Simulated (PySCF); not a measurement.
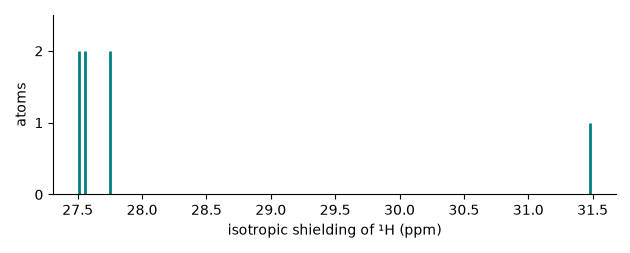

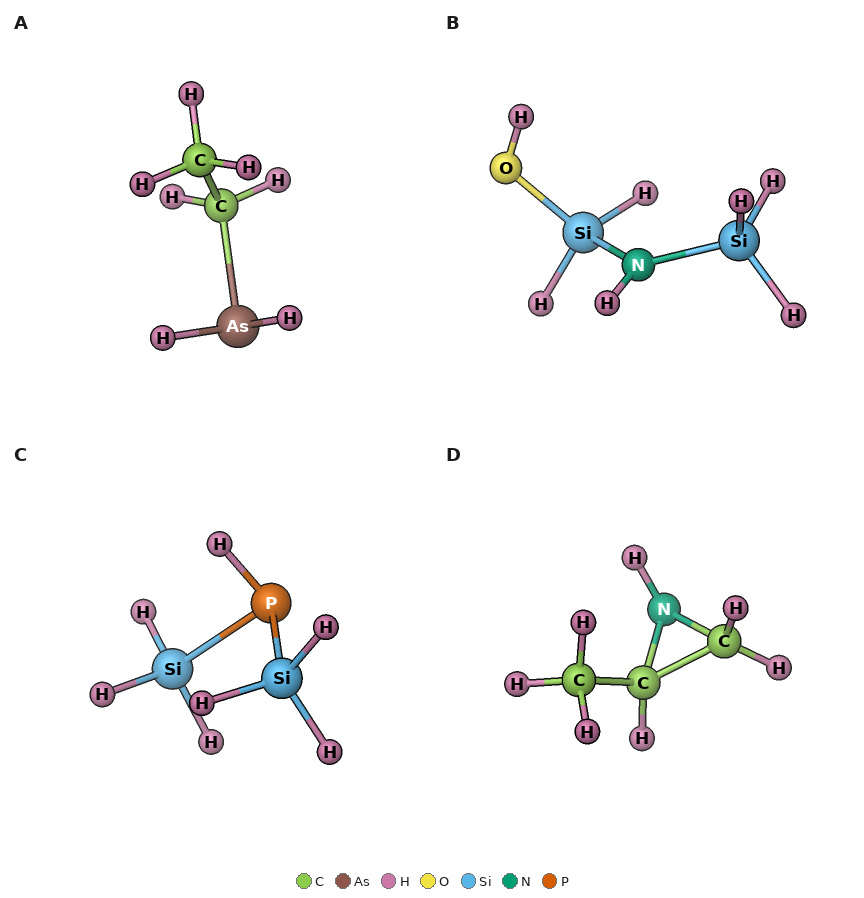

The sticks are computed shieldings of one of the molecules, for one fixed geometry (GFN2-xTB) with near-equal lines merged to their mean. Low shielding means a high chemical shift. Method: GIAO PBE0/pcSseg-1 NMR shielding, non-relativistic, gas phase (PySCF 2.14.0).

Question: Match the spectrum to a structure.

Answer: C, `[SiH3]P[SiH3]`. Its 7 H atoms give lines at 27.51 (2 atoms), 27.56 (2 atoms), 27.75 (2 atoms), 31.48 ppm.

The geometry is semi-empirical. Around As, P, Si such bond lengths and angles can be off by a tenth of an ångström or more and by several degrees, and values that hang on the shape move with them.

Run times: 4 timed runs behind this (PBE0/pcSseg-1 NMR shielding; inputs of 10 to 11 atoms) took 4.9 to 9.8 s of wall time each, on one thread (processor not recorded).
